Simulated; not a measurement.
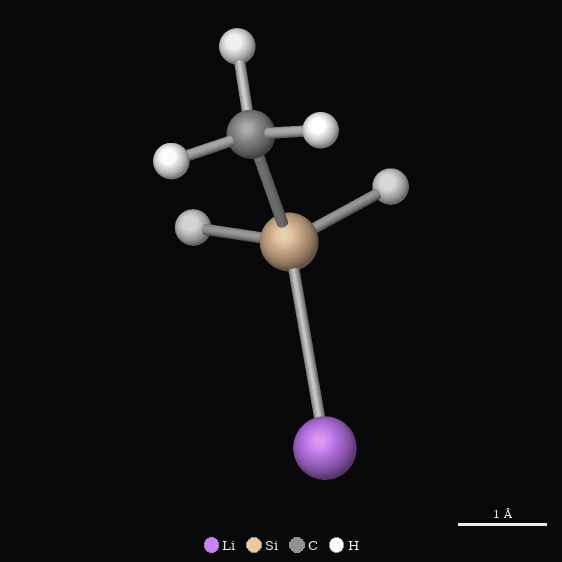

A ball-and-stick model of a molecule. Every bond is drawn as one stick, whatever its order.

The computed structure is the end point of a PBE0-D4/def2-TZVP optimisation. No frequency run is at hand to confirm it as a minimum.

What is the molecular formula?

CH₅LiSi, 8 atoms: 1 carbon, 5 hydrogen, 1 lithium and 1 silicon.

How many bonds of each kind are drawn?

3 C–H, 2 Si–H, 1 Li–Si, 1 C–Si.

What is its SMILES?

[Li][SiH2]C

Which point group does it belong to?

Cs.

More results for the same structure follow; atom numbers are the same in all pictures, views and colours differ.

## Geometry

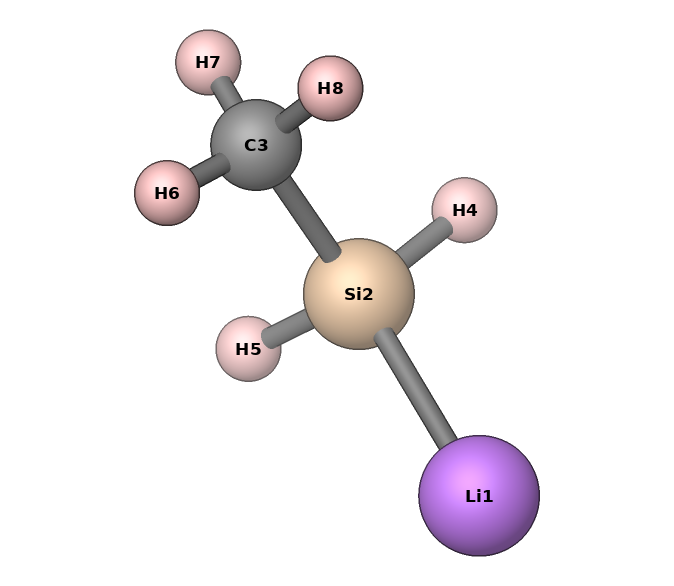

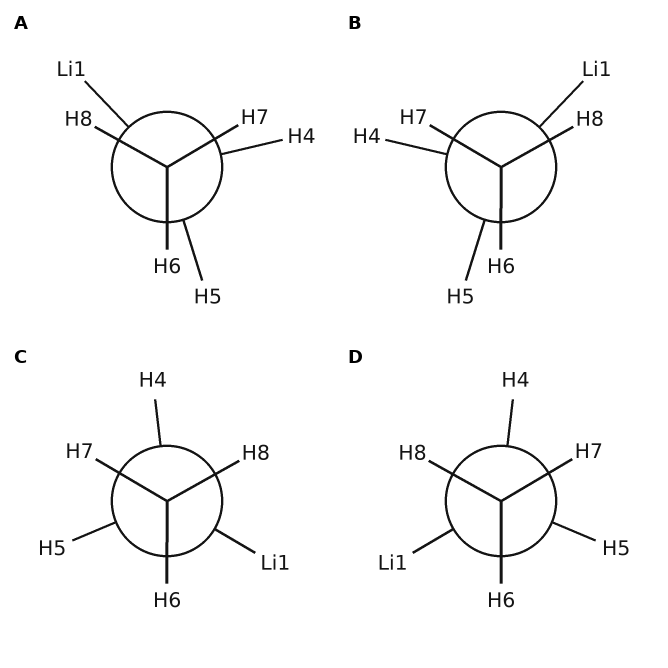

Depth is shown by fading: the farther an atom, the more it takes the colour of the background. Bonds that would overlap in a projection are set slightly apart. No frequency run is at hand to confirm it as a minimum.

Which Newman projection shows the view along C3–Si2, with C3 in front?

C. The torsion angle H6–C3–Si2–Li1 is −60°, synclinal (gauche).

## Charges

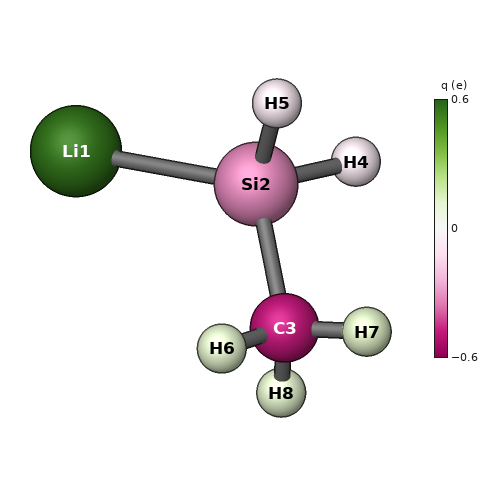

Atoms are coloured by their Mulliken charges. No frequency run is at hand to confirm it as a minimum. Method: RKS PBE0-D4/def2-TZVP.

Which atom carries the highest charge (most positive or least negative)?

Li1 (0.56 e).

And the lowest?

C3 (−0.48 e).

List the Mulliken charges.

```tsv
atom	value (e)
Li1	0.56
Si2	−0.32
C3	−0.48
H4	−0.06
H5	−0.06
H6	0.12
H7	0.13
H8	0.12
```

## Electronic properties

No frequency run is at hand to confirm it as a minimum. Properties computed with RKS PBE0-D4/def2-TZVPP.

What does the calculation give?

- HOMO energy (Kohn–Sham orbital): −5.20 eV
- LUMO energy (Kohn–Sham orbital): −1.36 eV
- HOMO–LUMO gap: 3.84 eV
- dispersion correction: −9.9 kJ/mol

## Dipole moment

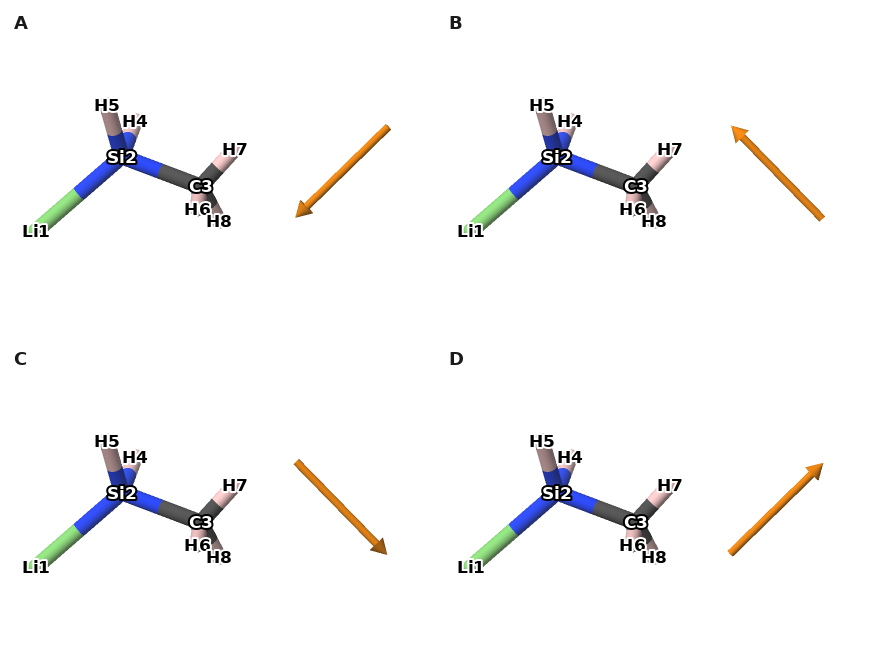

The same molecule four times, each with an arrow. No frequency run is at hand to confirm it as a minimum. Properties computed with RKS PBE0-D4/def2-TZVP.

Which arrow points along the dipole moment, from the negative to the positive end?

A. The dipole moment is 6.64 D; it points from the side of H7 to the side of Li1 (the outermost atoms at the two ends).

Mulliken values depend strongly on the basis set and can even reverse the polarity of a bond.

Wall-clock times with 8 atoms in the input: PBE0-D4/def2-TZVPP, 1.6 s; PBE0-D4/def2-TZVP relaxation, 14 s. They ran on 2 threads of Arm Neoverse V2. Launch command: `dft run in.yaml --threads 2 --pin off --events-out ev --progress --plain --max-ram 4352MiB`. Each time covers all that its run computed. The hosts were shared, so the times are rough. The program was a development build.
